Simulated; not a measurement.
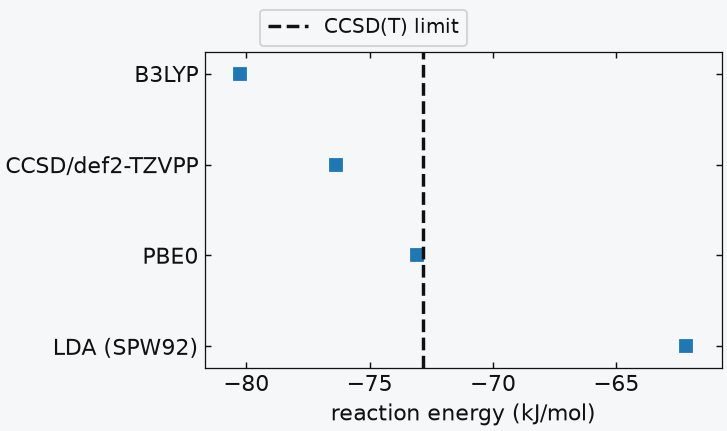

Electronic reaction energy of GeSi₂H₈O ([OH][GeH2][SiH2][SiH3]) + HBr (Br) → GeH₃OBr ([OH][GeH2][Br]) + Si₂H₆ ([SiH3][SiH3]) (SMILES in brackets) at several levels (functionals in def2-TZVPP unless a basis is named), isolated molecules at PBE0-D4 triple-zeta geometries, minima by their frequencies, no zero-point or thermal terms. The line is frozen-core CCSD(T) at the basis limit (MP2 extrapolated from triple and quadruple zeta, plus CCSD(T) less MP2 in a smaller set). The distance of CCSD/def2-TZVPP to the limit includes basis error.

Q: What range do the values span, the line included?

A: From −80.2 kJ/mol (B3LYP) to −62.2 kJ/mol (LDA (SPW92)).

Q: Which level comes closest to the line (CCSD(T) limit), and which misses most?

A: Closest PBE0 (−73.1 kJ/mol), against −72.8 kJ/mol; farthest LDA (SPW92) (−62.2 kJ/mol).

Note: no scalar relativity up to krypton; outer-core shells are correlated without core-valence functions, which makes the correlated values less sure; one conformer of each flexible molecule.
